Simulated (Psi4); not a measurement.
# Interaction calculation, with input and output: SiH2ClF (part 1 of 3)

- system: SiH2ClF, SMILES [SiH2].FCl
- method: SAPT(DFT)/jun-cc-pV(D+d)Z, RHF (Psi4 1.11)

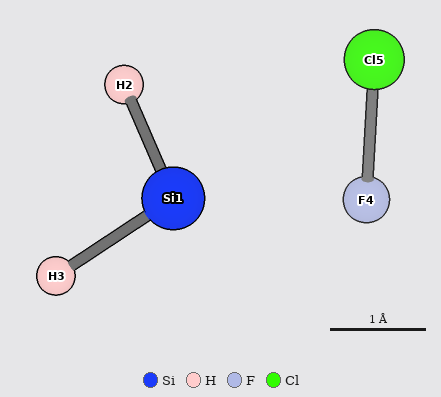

Fig. 1: The input geometry (ball-and-stick view, seen at a tilt; atoms are numbered from 1 in the order of the input). Bond lengths as drawn: Cl–F 1.68 Å and H–Si 1.53 Å.

Input file (input.in):
```
memory 1.6 GB

molecule molecule1 {
  0 1
  Si    -0.491200     0.468600    -0.213600
  H      0.840300     0.578600     0.522500
  H     -0.349100    -1.047200    -0.308900
  --
  0 1
  F     -1.478360     1.128020     3.084590
  Cl    -0.440670     2.317860     2.503680
  units angstrom
  symmetry c1
  no_reorient
  no_com
}

set {
  basis jun-cc-pV(D+d)Z
  scf_type df
  freeze_core true
  sapt_dft_functional pbe
  sapt_dft_grac_shift_a 0.2
  sapt_dft_grac_shift_b 0.1
}

e_tot = energy('sapt(dft)')
```

Launch command:
```bash
psi4 -i input.in -o input.out -n 1
```

The program's output:
```
Psi4 1.11 release

         ---------------------------------------------------------
                            SAPT(DFT) Procedure

         ---------------------------------------------------------

Warning! The default value of SAPT_DFT_EXCH_DISP_SCALE_SCHEME has changed from DISP to FIXED. Please be careful comparing results with earlier versions.

  ==> Algorithm <==

   SAPT DFT Functional              PBE
   Monomer A GRAC Shift        0.200000
   Monomer B GRAC Shift        0.100000
   Delta HF                        True
   JK Algorithm                      DF

   Required computations:
     HF   (Dimer)
     HF   (Monomer A)
     HF   (Monomer B)
     DFT  (Monomer A)
     DFT  (Monomer B)

   => Loading Basis Set <=

    Name: JUN-CC-PV(D+D)Z
    Role: ORBITAL
    Keyword: BASIS

         ---------------------------------------------------------
                         SAPT(DFT): delta HF Dimer
         ---------------------------------------------------------
                                   SCF
                              RHF Reference
                        1 Threads,   1525 MiB Core
         ---------------------------------------------------------

  ==> Geometry <==

    Molecular point group: c1
    Full point group: C1

    Geometry (in Angstrom), charge = 0, multiplicity = 1:

       Center              X                  Y                   Z               Mass
    ------------   -----------------  -----------------  -----------------  -----------------
         SI          -0.491200000000     0.468600000000    -0.213600000000    27.976926534650
         H            0.840300000000     0.578600000000     0.522500000000     1.007825032230
         H           -0.349100000000    -1.047200000000    -0.308900000000     1.007825032230
         F           -1.478360000000     1.128020000000     3.084590000000    18.998403162730
         CL          -0.440670000000     2.317860000000     2.503680000000    34.968852682000

  Running in c1 symmetry.

  Rotational constants: A =      0.34023  B =      0.02632  C =      0.02538 [cm^-1]
  Rotational constants: A =  10199.96642  B =    788.96838  C =    760.91674 [MHz]
  Nuclear repulsion =  123.037992147189186

  Charge       = 0
  Multiplicity = 1
  Electrons    = 42
  Nalpha       = 21
  Nbeta        = 21

  ==> Algorithm <==

  SCF Algorithm Type is DF.
  DIIS enabled.
  MOM disabled.
  Fractional occupation disabled.
  Guess Type is SAD.
  Energy threshold   = 1.00e-08
  Density threshold  = 1.00e-08
  Integral threshold = 1.00e-12

  ==> Primary Basis <==

  Basis Set: JUN-CC-PV(D+D)Z
    Blend: JUN-CC-PV(D+D)Z
    Number of shells: 36
    Number of basis functions: 82
    Number of Cartesian functions: 87
    Spherical Harmonics?: true
    Max angular momentum: 2

   => Loading Basis Set <=

    Name: (JUN-CC-PV(D+D)Z AUX)
    Role: JKFIT
    Keyword: DF_BASIS_SCF

  ==> Integral Setup <==

  DFHelper Memory: AOs need 0.020 GiB; user supplied 1.118 GiB.
  SCF_SUBTYPE=INCORE selected. In-core MEM_DF algorithm will be used.
  Using in-core AOs.

  ==> MemDFJK: Density-Fitted J/K Matrices <==

    J tasked:                   Yes
    K tasked:                   Yes
    wK tasked:                   No
    Memory [MiB]:              1144
    Algorithm:                 Core
    Schwarz Cutoff:           1E-12
    Mask sparsity (%):       2.8257
    Fitting Condition:        1E-10

   => Auxiliary Basis Set <=

  Basis Set: (JUN-CC-PV(D+D)Z AUX)
    Blend: JUN-CC-PVDZ-JKFIT
    Number of shells: 123
    Number of basis functions: 367
    Number of Cartesian functions: 421
    Spherical Harmonics?: true
    Max angular momentum: 3

  Minimum eigenvalue in the overlap matrix is 1.0700060707E-02.
  Reciprocal condition number of the overlap matrix is 2.1927502786E-03.
    Using symmetric orthogonalization.

  ==> Pre-Iterations <==

  SCF Guess: Superposition of Atomic Densities via on-the-fly atomic UHF (no occupation information).

   -------------------------
    Irrep   Nso     Nmo
   -------------------------
     A         82      82
   -------------------------
    Total      82      82
   -------------------------

  ==> Iterations <==

                           Total Energy        Delta E     RMS |[F,P]|

   @DF-RHF iter SAD:  -847.95062803058863   -8.47951e+02   0.00000e+00
   @DF-RHF iter   1:  -848.83113543029629   -8.80507e-01   3.16019e-03 ADIIS/DIIS
   @DF-RHF iter   2:  -848.86263294063144   -3.14975e-02   1.43561e-03 ADIIS/DIIS
   @DF-RHF iter   3:  -848.86754924880165   -4.91631e-03   4.36825e-04 ADIIS/DIIS
   @DF-RHF iter   4:  -848.86825082382620   -7.01575e-04   1.34875e-04 ADIIS/DIIS
   @DF-RHF iter   5:  -848.86835138292975   -1.00559e-04   2.16003e-05 DIIS
   @DF-RHF iter   6:  -848.86835760215138   -6.21922e-06   6.61584e-06 DIIS
   @DF-RHF iter   7:  -848.86835857627955   -9.74128e-07   2.72072e-06 DIIS
   @DF-RHF iter   8:  -848.86835879623004   -2.19950e-07   1.08402e-06 DIIS
   @DF-RHF iter   9:  -848.86835883651270   -4.02827e-08   3.70659e-07 DIIS
   @DF-RHF iter  10:  -848.86835884109769   -4.58499e-09   1.44316e-07 DIIS
   @DF-RHF iter  11:  -848.86835884175002   -6.52335e-10   3.78113e-08 DIIS
   @DF-RHF iter  12:  -848.86835884178731   -3.72893e-11   1.04673e-08 DIIS
   @DF-RHF iter  13:  -848.86835884178890   -1.59162e-12   4.69125e-09 DIIS
  Energy and wave function converged.

  ==> Post-Iterations <==

    Orbital Energies [Eh]
    ---------------------

    Doubly Occupied:

       1A   -104.952061     2A    -68.802443     3A    -26.381367
       4A    -10.670923     5A     -8.139599     6A     -8.133254
       7A     -8.133106     8A     -6.146465     9A     -4.250213
      10A     -4.247842    11A     -4.246658    12A     -1.642351
      13A     -1.124210    14A     -0.731003    15A     -0.727728
      16A     -0.697017    17A     -0.671763    18A     -0.520202
      19A     -0.513152    20A     -0.446234    21A     -0.336614

    Virtual:

      22A     -0.004516    23A      0.021171    24A      0.069014
      25A      0.076247    26A      0.079768    27A      0.093507
      28A      0.129859    29A      0.135222    30A      0.158221
      31A      0.174275    32A      0.217480    33A      0.230526
      34A      0.272190    35A      0.281863    36A      0.337350
      37A      0.462382    38A      0.504246    39A      0.508512
      40A      0.518628    41A      0.524622    42A      0.531955
      43A      0.566775    44A      0.616978    45A      0.622176
      46A      0.665547    47A      0.813285    48A      0.820350
      49A      0.824022    50A      0.832309    51A      0.863330
      52A      0.875537    53A      0.941919    54A      0.973712
      55A      1.051583    56A      1.107625    57A      1.318252
      58A      1.596534    59A      1.637749    60A      1.684733
      61A      1.709701    62A      1.725389    63A      1.809378
      64A      1.837832    65A      2.177077    66A      2.223977
      67A      2.621476    68A      3.311277    69A      3.323951
      70A      3.336451    71A      3.371965    72A      3.426798
      73A      3.926495    74A      3.926673    75A      3.927285
      76A      3.928707    77A      4.097333    78A      5.692607
      79A      5.699267    80A      5.701119    81A      5.706032
      82A      5.971028

    Final Occupation by Irrep:
              A
    DOCC [    21 ]
    NA   [    21 ]
    NB   [    21 ]

  @DF-RHF Final Energy:  -848.86835884178890

   => Energetics <=

    Nuclear Repulsion Energy =            123.0379921471891862
    One-Electron Energy =               -1420.7842920734742620
    Two-Electron Energy =                 448.8779410844961149
    Total Energy =                       -848.8683588417889041

Computation Completed

Properties will be evaluated at   0.000000,   0.000000,   0.000000 [a0]

Properties computed using the SCF density matrix

 Multipole Moments:

 ------------------------------------------------------------------------------------
     Multipole            Electronic (a.u.)      Nuclear  (a.u.)        Total (a.u.)
 ------------------------------------------------------------------------------------

 L = 1.  Multiply by 2.5417464519 to convert [e a0] to [Debye]
 Dipole X            :         51.8045234          -51.3669702            0.4375532
 Dipole Y            :       -104.7233766          105.1587235            0.4353469
 Dipole Z            :       -127.7459780          127.6454629           -0.1005151
 Magnitude           :                                                    0.6253663

 ------------------------------------------------------------------------------------

	total time  =          1 seconds =       0.02 minutes

   => Loading Basis Set <=

    Name: JUN-CC-PV(D+D)Z
    Role: ORBITAL
    Keyword: BASIS

         ---------------------------------------------------------
                       SAPT(DFT): delta HF Monomer A
         ---------------------------------------------------------
                                   SCF
                              RHF Reference
                        1 Threads,   1525 MiB Core
         ---------------------------------------------------------

  ==> Geometry <==

    Molecular point group: c1
    Full point group: C1

    Geometry (in Angstrom), charge = 0, multiplicity = 1:

       Center              X                  Y                   Z               Mass
    ------------   -----------------  -----------------  -----------------  -----------------
         SI          -0.491200000000     0.468600000000    -0.213600000000    27.976926534650
         H            0.840300000000     0.578600000000     0.522500000000     1.007825032230
         H           -0.349100000000    -1.047200000000    -0.308900000000     1.007825032230
      Gh(F)          -1.478360000000     1.128020000000     3.084590000000    18.998403162730
      Gh(CL)         -0.440670000000     2.317860000000     2.503680000000    34.968852682000

  Running in c1 symmetry.

  Rotational constants: A =      0.34023  B =      0.02632  C =      0.02538 [cm^-1]
  Rotational constants: A =  10199.96642  B =    788.96838  C =    760.91674 [MHz]
  Nuclear repulsion =    9.956246036569164

  Charge       = 0
  Multiplicity = 1
  Electrons    = 16
  Nalpha       = 8
  Nbeta        = 8

   => Loading Basis Set <=

    Name: (JUN-CC-PV(D+D)Z AUX)
    Role: JKFIT
    Keyword: DF_BASIS_SCF

  Using user-supplied JK object.

Re-using passed JK object instead of rebuilding
  ==> Integral Setup <==

  Minimum eigenvalue in the overlap matrix is 1.0700060707E-02.
  Reciprocal condition number of the overlap matrix is 2.1927502786E-03.
    Using symmetric orthogonalization.

  ==> Iterations <==

                           Total Energy        Delta E     RMS |[F,P]|

   @DF-RHF iter SAD:  -289.43794916651069   -2.89438e+02   0.00000e+00
   @DF-RHF iter   1:  -290.01538601010003   -5.77437e-01   8.95651e-04 ADIIS/DIIS
   @DF-RHF iter   2:  -290.02152406781465   -6.13806e-03   2.52223e-04 ADIIS/DIIS
   @DF-RHF iter   3:  -290.02220783198169   -6.83764e-04   6.57247e-05 DIIS
   @DF-RHF iter   4:  -290.02226642391832   -5.85919e-05   1.30361e-05 DIIS
   @DF-RHF iter   5:  -290.02226889814665   -2.47423e-06   1.60515e-06 DIIS
   @DF-RHF iter   6:  -290.02226892985595   -3.17093e-08   1.62335e-07 DIIS
   @DF-RHF iter   7:  -290.02226893020764   -3.51690e-10   2.98333e-08 DIIS
   @DF-RHF iter   8:  -290.02226893022419   -1.65414e-11   9.42512e-09 DIIS
  Energy and wave function converged.

  ==> Post-Iterations <==

    Final Occupation by Irrep:
              A
    DOCC [     8 ]
    NA   [     8 ]
    NB   [     8 ]

  @DF-RHF Final Energy:  -290.02226893022419

   => Energetics <=

    Nuclear Repulsion Energy =              9.9562460365691638
    One-Electron Energy =                -421.5960282801108860
    Two-Electron Energy =                 121.6175133133175308
    Total Energy =                       -290.0222689302241861

Computation Completed

Properties will be evaluated at   0.000000,   0.000000,   0.000000 [a0]

Properties computed using the SCF density matrix

 Multipole Moments:

 ------------------------------------------------------------------------------------
     Multipole            Electronic (a.u.)      Nuclear  (a.u.)        Total (a.u.)
 ------------------------------------------------------------------------------------

 L = 1.  Multiply by 2.5417464519 to convert [e a0] to [Debye]
 Dipole X            :         12.1425602          -12.0670351            0.0755250
 Dipole Y            :        -11.5812120           11.5118336           -0.0693784
 Dipole Z            :          5.2773543           -5.2473915            0.0299628
 Magnitude           :                                                    0.1068417

 ------------------------------------------------------------------------------------

	total time  =          1 seconds =       0.02 minutes

   => Loading Basis Set <=

    Name: JUN-CC-PV(D+D)Z
    Role: ORBITAL
    Keyword: BASIS

         ---------------------------------------------------------
                       SAPT(DFT): delta HF Monomer B
         ---------------------------------------------------------
                                   SCF
                              RHF Reference
                        1 Threads,   1525 MiB Core
         ---------------------------------------------------------

  ==> Geometry <==

    Molecular point group: c1
    Full point group: C1

    Geometry (in Angstrom), charge = 0, multiplicity = 1:

       Center              X                  Y                   Z               Mass
    ------------   -----------------  -----------------  -----------------  -----------------
      Gh(SI)         -0.491200000000     0.468600000000    -0.213600000000    27.976926534650
      Gh(H)           0.840300000000     0.578600000000     0.522500000000     1.007825032230
      Gh(H)          -0.349100000000    -1.047200000000    -0.308900000000     1.007825032230
         F           -1.478360000000     1.128020000000     3.084590000000    18.998403162730
         CL          -0.440670000000     2.317860000000     2.503680000000    34.968852682000

  Running in c1 symmetry.

  Rotational constants: A =      0.34023  B =      0.02632  C =      0.02538 [cm^-1]
  Rotational constants: A =  10199.96642  B =    788.96838  C =    760.91674 [MHz]
  Nuclear repulsion =   48.128372155914356

  Charge       = 0
  Multiplicity = 1
  Electrons    = 26
  Nalpha       = 13
  Nbeta        = 13

  ==> Iterations <==

                           Total Energy        Delta E     RMS |[F,P]|

   @DF-RHF iter SAD:  -558.44169340887004   -5.58442e+02   0.00000e+00
   @DF-RHF iter   1:  -558.82936967009550   -3.87676e-01   2.87161e-03 ADIIS/DIIS
   @DF-RHF iter   2:  -558.84828283820161   -1.89132e-02   1.35245e-03 ADIIS/DIIS
   @DF-RHF iter   3:  -558.85198523393228   -3.70240e-03   3.67316e-04 ADIIS/DIIS
   @DF-RHF iter   4:  -558.85235275379114   -3.67520e-04   1.05777e-04 ADIIS/DIIS
   @DF-RHF iter   5:  -558.85239230256082   -3.95488e-05   1.53908e-05 DIIS
   @DF-RHF iter   6:  -558.85239362095672   -1.31840e-06   4.13483e-06 DIIS
   @DF-RHF iter   7:  -558.85239376388427   -1.42928e-07   1.09395e-06 DIIS
   @DF-RHF iter   8:  -558.85239377599805   -1.21138e-08   2.93211e-07 DIIS
   @DF-RHF iter   9:  -558.85239377659275   -5.94696e-10   4.45494e-08 DIIS
   @DF-RHF iter  10:  -558.85239377660741   -1.46656e-11   9.56793e-09 DIIS
  Energy and wave function converged.

  ==> Post-Iterations <==

    Final Occupation by Irrep:
              A
    DOCC [    13 ]
    NA   [    13 ]
    NB   [    13 ]

  @DF-RHF Final Energy:  -558.85239377660741

   => Energetics <=

    Nuclear Repulsion Energy =             48.1283721559143558
    One-Electron Energy =                -869.4732502526060216
    Two-Electron Energy =                 262.4924843200842588
    Total Energy =                       -558.8523937766074141

Computation Completed

Properties will be evaluated at   0.000000,   0.000000,   0.000000 [a0]

Properties computed using the SCF density matrix

 Multipole Moments:

 ------------------------------------------------------------------------------------
     Multipole            Electronic (a.u.)      Nuclear  (a.u.)        Total (a.u.)
 ------------------------------------------------------------------------------------

 L = 1.  Multiply by 2.5417464519 to convert [e a0] to [Debye]
 Dipole X            :         39.6822682          -39.2999350            0.3823332
 Dipole Y            :        -93.2099640           93.6468899            0.4369259
 Dipole Z            :       -133.1101374          132.8928544           -0.2172831
 Magnitude           :                                                    0.6199152

 ------------------------------------------------------------------------------------

	total time  =          0 seconds =       0.00 minutes

         ---------------------------------------------------------
                        SAPT(DFT): delta HF Segment

         ---------------------------------------------------------

  ==> Preparing SAPT Data Cache <==

   => Auxiliary Basis Set <=

  Basis Set: (JUN-CC-PV(D+D)Z AUX)
    Blend: JUN-CC-PVDZ-JKFIT
    Number of shells: 123
    Number of basis functions: 367
    Number of Cartesian functions: 421
    Spherical Harmonics?: true
    Max angular momentum: 3

  ==> E10 Electostatics <==

    Elst10,r                         -5.16253051 [mEh]

  ==> E10 Exchange <==

    Exch10(S^2)                      12.95860101 [mEh]
    Exch10                           13.07728879 [mEh]

  ==> E20 Induction <==

   => Uncoupled Induction <=
```

Cost: the Psi4 run behind this (5 atoms in its input) needed 22 s (wall time) on one thread of Intel Xeon at 2.6 GHz (Ice Lake). The host was shared, so the time is rough.
